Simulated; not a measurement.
Molecular dynamics, with input and output: P$_{2}$H$_{4}$ (part 1 of 2)

P$_{2}$H$_{4}$, SMILES PP, computed with RPBE/x2c-SVPall, RKS, dispersion D3(BJ)-ATM, sfX2C.

The geometry comes from this level: PBE0-D4/def2-TZVP.

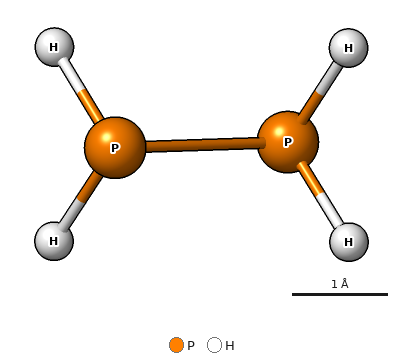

The input geometry (ball-and-stick view, seen on its broad side). Bond lengths as drawn: H–P 1.42 Å and P–P 2.23 Å.

Input
```yaml
crystal:
  periodic: [false, false, false]
  atoms:
    - {symbol: P, position_ang: [0.365100, -1.048800, -0.082300]}
    - {symbol: P, position_ang: [-0.365200, 1.049100, 0.078100]}
    - {symbol: H, position_ang: [-0.497000, -1.521600, 0.945000]}
    - {symbol: H, position_ang: [-0.572100, -1.392900, -1.094900]}
    - {symbol: H, position_ang: [0.502800, 1.524600, -0.942900]}
    - {symbol: H, position_ang: [0.566400, 1.389600, 1.097000]}
basis:
  gaussian: {orbitals: x2c-SVPall.json}
md:
  timestep: 2 fs
  n_steps: 80
  ensemble: nve_milne
  temperature: 100
  initial_velocities: maxwell_boltzmann
  seed: 590
hamiltonian: {xc: {name: RPBE}, dispersion: d3bjatm}
```

Run on 1 thread of Arm Neoverse V1, 24 GiB of memory available, shared host.

Launch command:
```bash
dft run run.yaml --threads 1 --pin off --max-ram 2610MiB --events-out events.jsonl --progress --plain --runs-dir runs
```

What the program printed
```
Functional definition: RPBE
  name "RPBE"
  parameter kappa = 0.804
  parameter beta = 0.06672455060314922
  exchange = rpbe_x(kappa = kappa, mu = beta*pi^2/3)
  correlation = pbe_c(beta = beta)
652 factors; their error is unknown
mean field evaluation 1: about -18678.7031 eV, gradient 1.2e1 eV
mean field evaluation 2: about -18679.1184 eV, gradient 7.2e0 eV
mean field evaluation 4: about -18679.3033 eV, gradient 3.9e-1 eV
mean field evaluation 8: about -18679.2951 eV, gradient 3.6e-3 eV
mean field -18679.29506782 eV, -686.4514324614 hartree, gradient 2.2e-5 eV, S^2 0.000000; 0 other end points of the search recorded, 0 dependent functions left out
the calculation of the forces begins
reference -18679.29509183 eV, -686.4514333436 hartree; 17, 17 occupied and 39, 39 virtual orbitals, 652 factors
md step     0: t =     0.00 fs  T =   100.0 K  F+E_penalty+E_count = -18680.13611178 eV  E_kin = 0.051704 eV  conserved = -18680.08440778 eV  (22 SCF iters)
these checks for a lower state are left out or cut short: starts, cluster_reference, orbital_swaps, neighbouring_geometries, increment
652 factors; their error is unknown
mean field evaluation 16: about -18679.2971 eV, gradient 2.4e-2 eV
mean field -18679.29710236 eV, -686.4515072295 hartree, gradient 2.7e-5 eV, S^2 0.000000; 0 other end points of the search recorded, 0 dependent functions left out
the calculation of the forces begins
reference -18679.29712632 eV, -686.4515081100 hartree; 17, 17 occupied and 39, 39 virtual orbitals, 652 factors
md step     1: t =     2.00 fs  T =   102.8 K  F+E_penalty+E_count = -18680.13762816 eV  E_kin = 0.053161 eV  conserved = -18680.08446700 eV  (23 SCF iters, 3 dispersion substeps)
[... from here on the SCF iterations and repeated set-up lines of each step are left out, up to the last step ...]
md step     2: t =     4.00 fs  T =    95.2 K  F+E_penalty+E_count = -18680.13332829 eV  E_kin = 0.049223 eV  conserved = -18680.08410504 eV  (23 SCF iters, 3 dispersion substeps)
md step     3: t =     6.00 fs  T =    65.0 K  F+E_penalty+E_count = -18680.11972463 eV  E_kin = 0.033599 eV  conserved = -18680.08612545 eV  (22 SCF iters, 3 dispersion substeps)
md step     4: t =     8.00 fs  T =    48.7 K  F+E_penalty+E_count = -18680.10973247 eV  E_kin = 0.025177 eV  conserved = -18680.08455547 eV  (23 SCF iters, 3 dispersion substeps)
md step     5: t =    10.00 fs  T =    57.5 K  F+E_penalty+E_count = -18680.11412768 eV  E_kin = 0.029710 eV  conserved = -18680.08441773 eV  (23 SCF iters, 3 dispersion substeps)
md step     6: t =    12.00 fs  T =    74.9 K  F+E_penalty+E_count = -18680.12207673 eV  E_kin = 0.038736 eV  conserved = -18680.08334058 eV  (23 SCF iters, 3 dispersion substeps)
md step     7: t =    14.00 fs  T =    76.8 K  F+E_penalty+E_count = -18680.12593205 eV  E_kin = 0.039726 eV  conserved = -18680.08620626 eV  (23 SCF iters, 3 dispersion substeps)
md step     8: t =    16.00 fs  T =    84.1 K  F+E_penalty+E_count = -18680.12961487 eV  E_kin = 0.043480 eV  conserved = -18680.08613533 eV  (23 SCF iters, 3 dispersion substeps)
md step     9: t =    18.00 fs  T =    93.9 K  F+E_penalty+E_count = -18680.13410193 eV  E_kin = 0.048569 eV  conserved = -18680.08553246 eV  (23 SCF iters, 3 dispersion substeps)
md step    10: t =    20.00 fs  T =    85.7 K  F+E_penalty+E_count = -18680.12755474 eV  E_kin = 0.044313 eV  conserved = -18680.08324202 eV  (23 SCF iters, 3 dispersion substeps)
md step    11: t =    22.00 fs  T =    61.5 K  F+E_penalty+E_count = -18680.11620818 eV  E_kin = 0.031820 eV  conserved = -18680.08438803 eV  (23 SCF iters, 3 dispersion substeps)
md step    12: t =    24.00 fs  T =    60.3 K  F+E_penalty+E_count = -18680.11613641 eV  E_kin = 0.031194 eV  conserved = -18680.08494265 eV  (23 SCF iters, 3 dispersion substeps)
md step    13: t =    26.00 fs  T =    69.0 K  F+E_penalty+E_count = -18680.12161275 eV  E_kin = 0.035654 eV  conserved = -18680.08595915 eV  (22 SCF iters, 3 dispersion substeps)
md step    14: t =    28.00 fs  T =    69.9 K  F+E_penalty+E_count = -18680.12013245 eV  E_kin = 0.036122 eV  conserved = -18680.08401071 eV  (22 SCF iters, 3 dispersion substeps)
md step    15: t =    30.00 fs  T =    61.9 K  F+E_penalty+E_count = -18680.11690959 eV  E_kin = 0.032019 eV  conserved = -18680.08489072 eV  (23 SCF iters, 3 dispersion substeps)
md step    16: t =    32.00 fs  T =    72.5 K  F+E_penalty+E_count = -18680.12243327 eV  E_kin = 0.037477 eV  conserved = -18680.08495624 eV  (22 SCF iters, 3 dispersion substeps)
md step    17: t =    34.00 fs  T =    70.1 K  F+E_penalty+E_count = -18680.12292496 eV  E_kin = 0.036221 eV  conserved = -18680.08670370 eV  (23 SCF iters, 3 dispersion substeps)
md step    18: t =    36.00 fs  T =    55.5 K  F+E_penalty+E_count = -18680.11290418 eV  E_kin = 0.028705 eV  conserved = -18680.08419911 eV  (23 SCF iters, 3 dispersion substeps)
md step    19: t =    38.00 fs  T =    52.8 K  F+E_penalty+E_count = -18680.11115198 eV  E_kin = 0.027309 eV  conserved = -18680.08384337 eV  (23 SCF iters, 3 dispersion substeps)
md step    20: t =    40.00 fs  T =    76.5 K  F+E_penalty+E_count = -18680.12313588 eV  E_kin = 0.039557 eV  conserved = -18680.08357915 eV  (23 SCF iters, 3 dispersion substeps)
md step    21: t =    42.00 fs  T =    85.1 K  F+E_penalty+E_count = -18680.13032582 eV  E_kin = 0.043999 eV  conserved = -18680.08632716 eV  (23 SCF iters, 3 dispersion substeps)
md step    22: t =    44.00 fs  T =    81.5 K  F+E_penalty+E_count = -18680.12820160 eV  E_kin = 0.042131 eV  conserved = -18680.08607039 eV  (23 SCF iters, 3 dispersion substeps)
md step    23: t =    46.00 fs  T =    86.6 K  F+E_penalty+E_count = -18680.12995406 eV  E_kin = 0.044796 eV  conserved = -18680.08515773 eV  (23 SCF iters, 3 dispersion substeps)
md step    24: t =    48.00 fs  T =    96.7 K  F+E_penalty+E_count = -18680.13335409 eV  E_kin = 0.050001 eV  conserved = -18680.08335312 eV  (22 SCF iters, 3 dispersion substeps)
md step    25: t =    50.00 fs  T =    69.4 K  F+E_penalty+E_count = -18680.12120348 eV  E_kin = 0.035867 eV  conserved = -18680.08533663 eV  (23 SCF iters, 3 dispersion substeps)
md step    26: t =    52.00 fs  T =    47.6 K  F+E_penalty+E_count = -18680.10962232 eV  E_kin = 0.024614 eV  conserved = -18680.08500869 eV  (23 SCF iters, 3 dispersion substeps)
md step    27: t =    54.00 fs  T =    54.9 K  F+E_penalty+E_count = -18680.11361926 eV  E_kin = 0.028393 eV  conserved = -18680.08522648 eV  (22 SCF iters, 3 dispersion substeps)
md step    28: t =    56.00 fs  T =    76.6 K  F+E_penalty+E_count = -18680.12289552 eV  E_kin = 0.039612 eV  conserved = -18680.08328322 eV  (23 SCF iters, 3 dispersion substeps)
md step    29: t =    58.00 fs  T =    74.6 K  F+E_penalty+E_count = -18680.12376657 eV  E_kin = 0.038556 eV  conserved = -18680.08521028 eV  (23 SCF iters, 3 dispersion substeps)
md step    30: t =    60.00 fs  T =    81.7 K  F+E_penalty+E_count = -18680.12813291 eV  E_kin = 0.042251 eV  conserved = -18680.08588225 eV  (23 SCF iters, 3 dispersion substeps)
md step    31: t =    62.00 fs  T =    97.0 K  F+E_penalty+E_count = -18680.13664936 eV  E_kin = 0.050138 eV  conserved = -18680.08651171 eV  (23 SCF iters, 3 dispersion substeps)
md step    32: t =    64.00 fs  T =    88.1 K  F+E_penalty+E_count = -18680.12977143 eV  E_kin = 0.045567 eV  conserved = -18680.08420398 eV  (23 SCF iters, 3 dispersion substeps)
md step    33: t =    66.00 fs  T =    53.0 K  F+E_penalty+E_count = -18680.11099451 eV  E_kin = 0.027399 eV  conserved = -18680.08359551 eV  (23 SCF iters, 3 dispersion substeps)
md step    34: t =    68.00 fs  T =    43.7 K  F+E_penalty+E_count = -18680.10673436 eV  E_kin = 0.022609 eV  conserved = -18680.08412495 eV  (23 SCF iters, 3 dispersion substeps)
md step    35: t =    70.00 fs  T =    50.0 K  F+E_penalty+E_count = -18680.11187476 eV  E_kin = 0.025874 eV  conserved = -18680.08600080 eV  (22 SCF iters, 3 dispersion substeps)
md step    36: t =    72.00 fs  T =    48.7 K  F+E_penalty+E_count = -18680.11081609 eV  E_kin = 0.025196 eV  conserved = -18680.08562009 eV  (23 SCF iters, 3 dispersion substeps)
md step    37: t =    74.00 fs  T =    49.4 K  F+E_penalty+E_count = -18680.11033710 eV  E_kin = 0.025542 eV  conserved = -18680.08479500 eV  (23 SCF iters, 3 dispersion substeps)
md step    38: t =    76.00 fs  T =    87.2 K  F+E_penalty+E_count = -18680.12911571 eV  E_kin = 0.045073 eV  conserved = -18680.08404267 eV  (22 SCF iters, 3 dispersion substeps)
md step    39: t =    78.00 fs  T =   103.3 K  F+E_penalty+E_count = -18680.13966099 eV  E_kin = 0.053424 eV  conserved = -18680.08623673 eV  (23 SCF iters, 3 dispersion substeps)
md step    40: t =    80.00 fs  T =    85.0 K  F+E_penalty+E_count = -18680.12937110 eV  E_kin = 0.043966 eV  conserved = -18680.08540491 eV  (23 SCF iters, 3 dispersion substeps)
md step    41: t =    82.00 fs  T =    71.1 K  F+E_penalty+E_count = -18680.12100270 eV  E_kin = 0.036761 eV  conserved = -18680.08424191 eV  (23 SCF iters, 3 dispersion substeps)
md step    42: t =    84.00 fs  T =    84.2 K  F+E_penalty+E_count = -18680.12661124 eV  E_kin = 0.043525 eV  conserved = -18680.08308582 eV  (23 SCF iters, 3 dispersion substeps)
md step    43: t =    86.00 fs  T =    73.8 K  F+E_penalty+E_count = -18680.12341698 eV  E_kin = 0.038136 eV  conserved = -18680.08528096 eV  (23 SCF iters, 3 dispersion substeps)
md step    44: t =    88.00 fs  T =    49.5 K  F+E_penalty+E_count = -18680.11238355 eV  E_kin = 0.025571 eV  conserved = -18680.08681292 eV  (23 SCF iters, 3 dispersion substeps)
md step    45: t =    90.00 fs  T =    60.7 K  F+E_penalty+E_count = -18680.11735178 eV  E_kin = 0.031370 eV  conserved = -18680.08598153 eV  (23 SCF iters, 3 dispersion substeps)
md step    46: t =    92.00 fs  T =    94.8 K  F+E_penalty+E_count = -18680.13308512 eV  E_kin = 0.048992 eV  conserved = -18680.08409303 eV  (23 SCF iters, 3 dispersion substeps)
md step    47: t =    94.00 fs  T =    84.6 K  F+E_penalty+E_count = -18680.12772332 eV  E_kin = 0.043733 eV  conserved = -18680.08399019 eV  (22 SCF iters, 3 dispersion substeps)
md step    48: t =    96.00 fs  T =    65.2 K  F+E_penalty+E_count = -18680.11856482 eV  E_kin = 0.033691 eV  conserved = -18680.08487352 eV  (23 SCF iters, 3 dispersion substeps)
md step    49: t =    98.00 fs  T =    72.6 K  F+E_penalty+E_count = -18680.12292635 eV  E_kin = 0.037514 eV  conserved = -18680.08541194 eV  (23 SCF iters, 3 dispersion substeps)
md step    50: t =   100.00 fs  T =    80.6 K  F+E_penalty+E_count = -18680.12626380 eV  E_kin = 0.041672 eV  conserved = -18680.08459172 eV  (22 SCF iters, 3 dispersion substeps)
md step    51: t =   102.00 fs  T =    53.4 K  F+E_penalty+E_count = -18680.11201054 eV  E_kin = 0.027633 eV  conserved = -18680.08437799 eV  (22 SCF iters, 3 dispersion substeps)
md step    52: t =   104.00 fs  T =    47.2 K  F+E_penalty+E_count = -18680.10969210 eV  E_kin = 0.024412 eV  conserved = -18680.08527967 eV  (23 SCF iters, 3 dispersion substeps)
md step    53: t =   106.00 fs  T =    76.0 K  F+E_penalty+E_count = -18680.12574484 eV  E_kin = 0.039271 eV  conserved = -18680.08647350 eV  (23 SCF iters, 3 dispersion substeps)
md step    54: t =   108.00 fs  T =    82.0 K  F+E_penalty+E_count = -18680.12819889 eV  E_kin = 0.042372 eV  conserved = -18680.08582697 eV  (23 SCF iters, 3 dispersion substeps)
md step    55: t =   110.00 fs  T =    62.3 K  F+E_penalty+E_count = -18680.11544357 eV  E_kin = 0.032220 eV  conserved = -18680.08322377 eV  (22 SCF iters, 3 dispersion substeps)
md step    56: t =   112.00 fs  T =    69.7 K  F+E_penalty+E_count = -18680.11974878 eV  E_kin = 0.036057 eV  conserved = -18680.08369140 eV  (23 SCF iters, 3 dispersion substeps)
md step    57: t =   114.00 fs  T =    87.2 K  F+E_penalty+E_count = -18680.12994036 eV  E_kin = 0.045093 eV  conserved = -18680.08484768 eV  (23 SCF iters, 3 dispersion substeps)
md step    58: t =   116.00 fs  T =    66.1 K  F+E_penalty+E_count = -18680.12110066 eV  E_kin = 0.034179 eV  conserved = -18680.08692144 eV  (23 SCF iters, 3 dispersion substeps)
md step    59: t =   118.00 fs  T =    44.8 K  F+E_penalty+E_count = -18680.10829723 eV  E_kin = 0.023170 eV  conserved = -18680.08512698 eV  (23 SCF iters, 3 dispersion substeps)
md step    60: t =   120.00 fs  T =    77.1 K  F+E_penalty+E_count = -18680.12436598 eV  E_kin = 0.039879 eV  conserved = -18680.08448744 eV  (23 SCF iters, 3 dispersion substeps)
md step    61: t =   122.00 fs  T =   100.0 K  F+E_penalty+E_count = -18680.13625686 eV  E_kin = 0.051688 eV  conserved = -18680.08456874 eV  (23 SCF iters, 3 dispersion substeps)
md step    62: t =   124.00 fs  T =    79.6 K  F+E_penalty+E_count = -18680.12686294 eV  E_kin = 0.041179 eV  conserved = -18680.08568369 eV  (23 SCF iters, 3 dispersion substeps)
md step    63: t =   126.00 fs  T =    74.3 K  F+E_penalty+E_count = -18680.12319400 eV  E_kin = 0.038392 eV  conserved = -18680.08480222 eV  (23 SCF iters, 3 dispersion substeps)
md step    64: t =   128.00 fs  T =    99.5 K  F+E_penalty+E_count = -18680.13524609 eV  E_kin = 0.051441 eV  conserved = -18680.08380475 eV  (23 SCF iters, 3 dispersion substeps)
md step    65: t =   130.00 fs  T =    89.7 K  F+E_penalty+E_count = -18680.13022042 eV  E_kin = 0.046359 eV  conserved = -18680.08386163 eV  (22 SCF iters, 3 dispersion substeps)
md step    66: t =   132.00 fs  T =    45.0 K  F+E_penalty+E_count = -18680.10987244 eV  E_kin = 0.023271 eV  conserved = -18680.08660154 eV  (22 SCF iters, 3 dispersion substeps)
md step    67: t =   134.00 fs  T =    49.0 K  F+E_penalty+E_count = -18680.11161313 eV  E_kin = 0.025346 eV  conserved = -18680.08626752 eV  (23 SCF iters, 3 dispersion substeps)
md step    68: t =   136.00 fs  T =    81.5 K  F+E_penalty+E_count = -18680.12801426 eV  E_kin = 0.042158 eV  conserved = -18680.08585667 eV  (23 SCF iters, 3 dispersion substeps)
md step    69: t =   138.00 fs  T =    76.6 K  F+E_penalty+E_count = -18680.12253044 eV  E_kin = 0.039610 eV  conserved = -18680.08292068 eV  (22 SCF iters, 3 dispersion substeps)
md step    70: t =   140.00 fs  T =    62.8 K  F+E_penalty+E_count = -18680.11692612 eV  E_kin = 0.032451 eV  conserved = -18680.08447503 eV  (23 SCF iters, 3 dispersion substeps)
md step    71: t =   142.00 fs  T =    89.9 K  F+E_penalty+E_count = -18680.13113800 eV  E_kin = 0.046477 eV  conserved = -18680.08466070 eV  (23 SCF iters, 3 dispersion substeps)
md step    72: t =   144.00 fs  T =   100.2 K  F+E_penalty+E_count = -18680.13782265 eV  E_kin = 0.051826 eV  conserved = -18680.08599691 eV  (23 SCF iters, 3 dispersion substeps)
md step    73: t =   146.00 fs  T =    60.1 K  F+E_penalty+E_count = -18680.11552918 eV  E_kin = 0.031092 eV  conserved = -18680.08443759 eV  (22 SCF iters, 3 dispersion substeps)
md step    74: t =   148.00 fs  T =    38.9 K  F+E_penalty+E_count = -18680.10510538 eV  E_kin = 0.020130 eV  conserved = -18680.08497522 eV  (23 SCF iters, 3 dispersion substeps)
md step    75: t =   150.00 fs  T =    67.2 K  F+E_penalty+E_count = -18680.11999813 eV  E_kin = 0.034731 eV  conserved = -18680.08526725 eV  (23 SCF iters, 3 dispersion substeps)
md step    76: t =   152.00 fs  T =    65.6 K  F+E_penalty+E_count = -18680.12050434 eV  E_kin = 0.033903 eV  conserved = -18680.08660110 eV  (23 SCF iters, 3 dispersion substeps)
md step    77: t =   154.00 fs  T =    49.3 K  F+E_penalty+E_count = -18680.10931074 eV  E_kin = 0.025504 eV  conserved = -18680.08380633 eV  (23 SCF iters, 3 dispersion substeps)
md step    78: t =   156.00 fs  T =    74.1 K  F+E_penalty+E_count = -18680.12235290 eV  E_kin = 0.038312 eV  conserved = -18680.08404070 eV  (23 SCF iters, 3 dispersion substeps)
md step    79: t =   158.00 fs  T =   116.4 K  F+E_penalty+E_count = -18680.14324027 eV  E_kin = 0.060207 eV  conserved = -18680.08303357 eV  (23 SCF iters, 3 dispersion substeps)
these checks for a lower state are left out or cut short: starts, cluster_reference, orbital_swaps, neighbouring_geometries, increment
652 factors; their error is unknown
mean field -18679.29806727 eV, -686.4515426891 hartree, gradient 2.5e-5 eV, S^2 0.000000; 0 other end points of the search recorded, 0 dependent functions left out
the calculation of the forces begins
reference -18679.29809118 eV, -686.4515435678 hartree; 17, 17 occupied and 39, 39 virtual orbitals, 652 factors
652 factors; their error is unknown
mean field -18679.29806727 eV, -686.4515426891 hartree, gradient 2.5e-5 eV, S^2 0.000000; 1 other end points of the search recorded, 0 dependent functions left out
the calculation of the forces begins
reference -18679.29809118 eV, -686.4515435678 hartree; 17, 17 occupied and 39, 39 virtual orbitals, 652 factors
md step    80: t =   160.00 fs  T =    91.6 K  F+E_penalty+E_count = -18680.13474893 eV  E_kin = 0.047365 eV  conserved = -18680.08738374 eV  (23 SCF iters, 3 dispersion substeps)
```

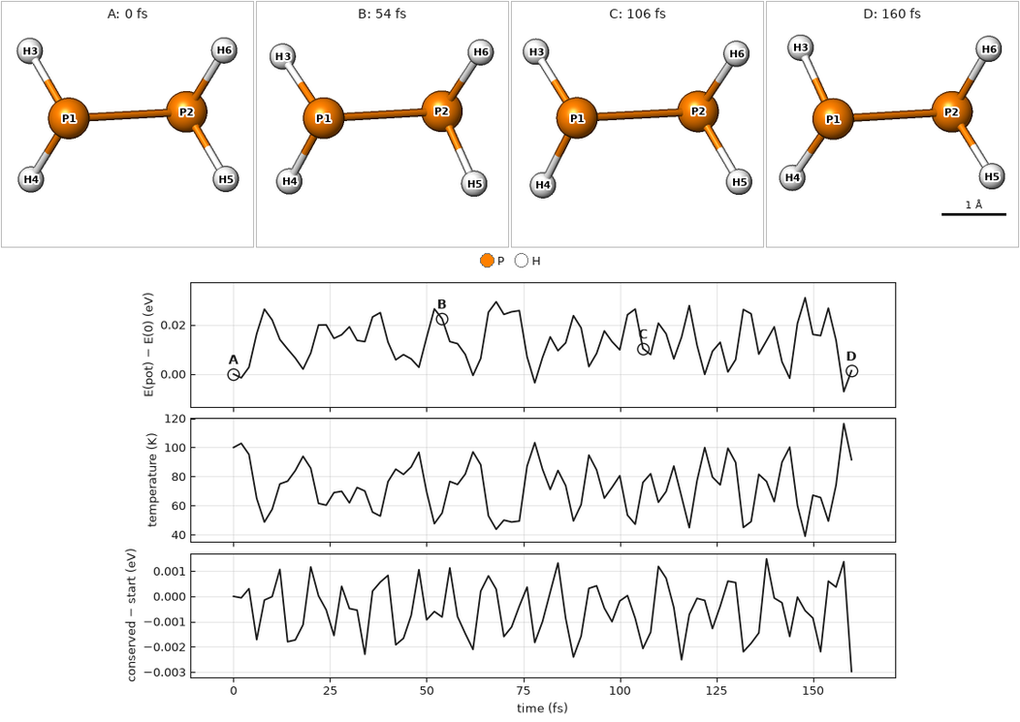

Frames of the molecular dynamics (ball-and-stick, seen at a tilt) above the curves, on which the letters mark them. The trajectory kept here has 81 frames over 160 fs. The temperature starts at 100 K, ranges from 39 to 116 K and averages 73 K over the second half. The potential energy ends 0.001 eV above its first value. The conserved quantity stays within 0.0045 eV. After an unweighted best fit of the last frame on the first, the root-mean-square displacement is 0.06 Å.

The run behind this (6 atoms in its input) took 79 s on one thread of Arm Neoverse V1. The machine was shared with other jobs. The program was a development build.
